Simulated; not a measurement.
# Single-point calculation, with input and output: PbSe

The run: single-point calculation of PbSe (P6₃mc, 4 atoms in the cell). Method and program: DFT, PBE, plane waves, PAW, no spin polarisation.

The structure was built on a prototype by a generator. The geometry comes from this level: r2SCAN (a point of a series of volumes). It belongs to a series of runs on one base structure; here: volume +4%.

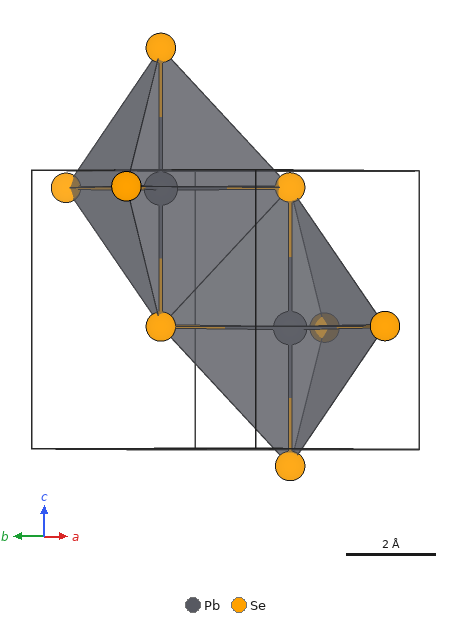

Fig. 1: The structure as given in the input (polyhedral view of the cell of the calculation, seen at an oblique angle; polyhedra are completed across the faces of the cell).

**The input**
```yaml
crystal:
  lattice:
    - [5.2422329416, 1.0e-10, 0.0]
    - [-2.6211164708, 4.5399068999, 0.0]
    - [0.0, 0.0, 6.2965580567]
  atoms:
    - { symbol: Pb, position: [0.3333333333, 0.6666666667, -0.0648967816] }
    - { symbol: Pb, position: [0.6666666667, 0.3333333333, 0.4351032184] }
    - { symbol: Se, position: [0.3333333333, 0.6666666667, 0.4398967816] }
    - { symbol: Se, position: [0.6666666667, 0.3333333333, 0.9398967816] }
kpoints:
  mp_grid: { grid: [3, 3, 2] }
hamiltonian:
  xc: pbe
scf:
  occupations: { method: fermi_dirac, width: 0.02 }
  n_extra_bands: 5
output:
  forces: true
  stress: true
  eigenvalues: true
basis:
  ecutwfc: 260
```

Run on 2 threads of Arm Neoverse V1, 24 GiB of memory available, shared host.

Run as:
```bash
dft run input.yaml --threads 2 --pin off --max-ram 2764MiB --backend cpu --events-out ev --progress --plain --runs-dir out
```

**What the program printed**
```
Warning: basis.ecutwfc = 260 eV is below the records' recommended 420 eV, and the density's cutoff is lower with it unless basis.ecutrho_ratio is high enough to keep the records' density cutoff: compare with a run at a higher cutoff
scf.n_extra_bands = 5 over 30 filled bands (N_el = 60.0): the run solves 35 bands
Engine: dft, aarch64-unknown-linux-gnu
Pseudopotentials: kind: paw
Pseudopotential: Pb, paw, valence charge 14, recommended cutoff 420 eV (normal), Pb.paw
Pseudopotential: Se, paw, valence charge 16, recommended cutoff 420 eV (normal), Se.paw
Functional definition: PBE
  parameter kappa = 0.804
  parameter beta = 0.06672455060314922
  exchange = pbe_x(kappa = kappa, mu = beta*pi^2/3)
  correlation = pbe_c(beta = beta)
Crystal: 4 atoms, lattice volume = 149.853 Å³
Basis set: ecut = 260 eV, 1397 PW (Γ), exchange–correlation on 60×60×72 points (8 copies of the dense FFT grid, shifted against one another)
Bands: 35, of which v1, the nominal top of the filled ones, is band 30 counted from 1 (29 counted from 0)
Symmetry: 12 space group operations
Space group: P63mc (ITA 186), of the structure as read, at distance tolerance 5.3e-5 Å
k-points: 6 of 18
Non-local potential: Pb, projectors of the file, l = 0: 2, l = 1: 2, l = 2: 2, l = 3: 2
Non-local potential: Se, projectors of the file, l = 0: 2, l = 1: 2, l = 2: 3, l = 3: 1
PAW form: soft (Blöchl's): semilocal exchange-correlation on the pseudo side does not see the compensation charge
PAW one-centre angular grid: Pb, 590 points (default); XC on 64 Gauss nodes
PAW one-centre angular grid: Se, 590 points (default); XC on 64 Gauss nodes
Initial density: superposition of atomic densities (neutral atoms: chi_scale 0, normalization atom), corrected by the library's trained network
Initial wavefunctions: pseudopotential atomic-orbital guess
Functional: x = pbe(κ = 0.804, μ = 0.2195149727645171), c = pbe(β = 0.06672455060314922)
SCF iter   1: F=—  HF=-34751.446612 eV  |F-HF|=—  |Δ(HF+E_count)|=         —  Δρ=8.78e-3  dr2=7.12e-2  ethr=1.77e-3  ⟨swp⟩=8.0  Hψ=819  notcnv=0
preconditioner: auto → Resta (q_TF=auto, 2.342 Å⁻¹)  ε∞=2.9  [insulator: Δε(μ)=1.256 eV  Ē_g=13.811 eV  σ=0.020 eV  W_gap=1.00  n_scr=22 (ndim 8)  ℏωp=19.2 eV  f_vac=0.184  D(μ)=0.00/eV (n_scr^D=0)  ε∞_Penn≈2.9]
SCF iter   2: F=—  HF=-34751.392674 eV  |F-HF|=—  |Δ(HF+E_count)|=   5.39e-2  Δρ=4.11e-3  dr2=1.64e-2  ethr=1.19e-4  ⟨swp⟩=2.0  Hψ=463  notcnv=0  defer=5
SCF iter   3: F=—  HF=-34751.387615 eV  |F-HF|=—  |Δ(HF+E_count)|=   5.06e-3  Δρ=1.05e-3  dr2=8.62e-4  ethr=2.73e-5  ⟨swp⟩=2.0  Hψ=410  notcnv=0  defer=5
SCF iter   4: F=—  HF=-34751.387564 eV  |F-HF|=—  |Δ(HF+E_count)|=   5.01e-5  Δρ=3.34e-4  dr2=1.23e-4  ethr=1.44e-6  ⟨swp⟩=3.0  Hψ=385  notcnv=0  defer=5
SCF iter   5: F=—  HF=-34751.387584 eV  |F-HF|=—  |Δ(HF+E_count)|=   1.92e-5  Δρ=4.51e-5  dr2=3.97e-6  ethr=2.06e-7  ⟨swp⟩=2.0  Hψ=265  notcnv=0  defer=5
SCF iter   6: F=—  HF=-34751.387570 eV  |F-HF|=—  |Δ(HF+E_count)|=   1.38e-5  Δρ=8.99e-6  dr2=1.94e-7  ethr=6.62e-9  ⟨swp⟩=2.0  Hψ=285  notcnv=0  defer=5
SCF iter   7: F=-34751.387570 eV  HF=-34751.387570 eV  |F-HF|=8.10e-8  |Δ(HF+E_count)|=   5.84e-7  Δρ=2.57e-6  dr2=2.42e-8  ethr=1.67e-10  ⟨swp⟩=7.8  Hψ=801  notcnv=0
SCF 1 converged in 7 iterations: F = -34751.387570 eV  dr2 = 2.42e-8
  greatest PAW one-centre occupation: 0.999 electrons in one spin orbital (limit 2), on the Se atom at site 2 (counted from 0), in its partial waves of l = 2
```

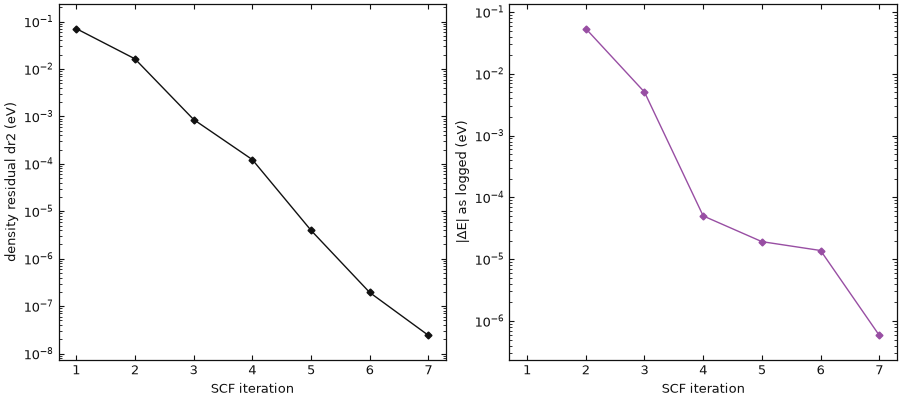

Fig. 2: Convergence of the self-consistent field: density residual dr2 and size of the energy change against the SCF iteration. The residual falls at every step.

```
SCF converged after 7 iterations
Free energy (F): -34751.387570 eV
Harris-Foulkes:  -34751.387570 eV  (|F-HF|=8.10e-8)
Internal energy: -34751.387570 eV  (E = F + TS)
E sigma→0 (E₀):  -34751.387570 eV
Fermi energy:    6.337751 eV
--- Per-component energies (eV) ---
  E_band       = -1043.295842
  E_kinetic    = 817.289098
  E_local      = -8464.363404  (includes V_loc(G=0)·N_el)
  E_nonlocal   = -486.219267
  E_hartree    = 3900.645379
  E_xc         = -651.986196
  E_vxc        = -463.004133  (∫ρ·V_xc dr)
  E_paw        = -24637.834212  (= ΣΔE_a)
  E_vpaw       = -248.269527  (= ΣTr[D̂ρ^β])
  E_aug_tail   = -0.014801  (compensation charges beyond the density's cutoff)
  E_ewald      = -5228.904168
  E_smearing   = -0.000000  (= −TS)
  E_closure    = -0.000000  (closes the sum)
  Σ components = -34751.387570   (vs F -34751.387570, Δ=0.00e0)
--- Forces (eV/Å), atoms counted from 1 ---
  atom   1  Pb    -0.00000000     0.00000000    -0.02615114
  atom   2  Pb     0.00000000    -0.00000000    -0.02615114
  atom   3  Se    -0.00000000     0.00000000     0.02615017
  atom   4  Se     0.00000000    -0.00000000     0.02615017
  max |Σ_I F_I| component: 1.93e-6 eV/Å
--- Stress (GPa, compression-positive) ---
       -1.312188      -0.000000       0.000000
        0.000000      -1.312188      -0.000000
        0.000000      -0.000000       2.596167
  P = ⅓ Tr σ = -0.0094 GPa (-0.094 kbar)
--- Band table (eV; the first three rows and the last of 6) ---
  k-point 0: bands = ["-41.6433", "-41.6433", "-41.6418", "-41.6418", "-41.6263", "-41.6263", "-41.6250", "-41.6250", "-41.6205", "-41.6133", "-11.2281", "-11.1633", "-11.1633", "-11.1456", "-11.1365", "-11.1365", "-11.1353", "-11.1353", "-11.1329", "-11.1329", "-7.0347", "-5.9583", "-1.4962", "-0.6746", "1.6713", "3.0618", "3.0618", "4.2165", "4.2165", "4.2251", "7.5902", "7.5902", "8.9641", "8.9641", "10.4008"]
  k-point 1: bands = ["-41.6472", "-41.6472", "-41.6472", "-41.6472", "-41.6291", "-41.6291", "-41.6291", "-41.6291", "-41.6174", "-41.6174", "-11.1799", "-11.1799", "-11.1631", "-11.1631", "-11.1631", "-11.1631", "-11.1310", "-11.1310", "-11.1310", "-11.1310", "-6.5537", "-6.5537", "-1.4923", "-1.4923", "3.6186", "3.6186", "3.6186", "3.6186", "4.5521", "4.5521", "7.9573", "7.9573", "7.9573", "7.9573", "8.1171"]
  k-point 2: bands = ["-41.6554", "-41.6510", "-41.6484", "-41.6448", "-41.6275", "-41.6275", "-41.6262", "-41.6257", "-41.6248", "-41.6223", "-11.2211", "-11.1754", "-11.1692", "-11.1618", "-11.1486", "-11.1419", "-11.1390", "-11.1373", "-11.1326", "-11.1294", "-6.6743", "-5.9858", "-2.1075", "-1.5422", "2.1425", "2.5852", "3.5934", "3.7309", "3.9313", "4.9851", "7.7016", "8.9062", "9.0329", "10.0158", "10.2058"]
  k-point 5: bands = ["-41.6505", "-41.6505", "-41.6501", "-41.6501", "-41.6256", "-41.6256", "-41.6238", "-41.6238", "-41.6235", "-41.6235", "-11.1788", "-11.1788", "-11.1572", "-11.1572", "-11.1546", "-11.1546", "-11.1449", "-11.1449", "-11.1287", "-11.1287", "-6.1991", "-6.1991", "-2.5714", "-2.5714", "2.6144", "2.6144", "4.6920", "4.6920", "5.7346", "5.7346", "6.9409", "6.9409", "8.1201", "8.1201", "9.9930"]
```

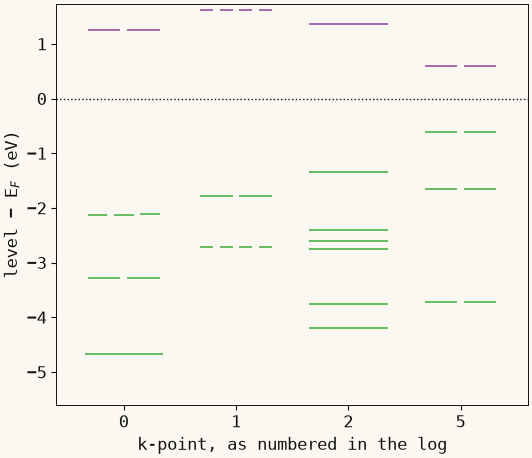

Fig. 3: Kohn–Sham levels near the Fermi level (dotted) at the few k-points that the log prints; levels within 0.02 eV of each other stand side by side. Among these points the highest filled and lowest empty levels are 1.21 eV apart, which is the gap on the mesh.

**Key numbers**

| quantity | value |
| --- | --- |
| outcome | converged |
| space group (tolerance 0.01 Å) | P6₃mc (186) |
| electrons treated | 60 |
| free energy | −34751.3876 eV |
| Fermi energy | 6.338 eV |
| gap on the k-point mesh | 1.21 eV |
| pressure | −0.01 GPa |
| largest force (length of the vector) | 0.026 eV/Å |
| wall time | 0.92 s (CPU time 1.7 s) |
| peak memory | 0.3 GiB |

**Notes**

Warnings of the run: the cutoff is below the recommended one. Spin–orbit coupling is left out, which matters for Pb.
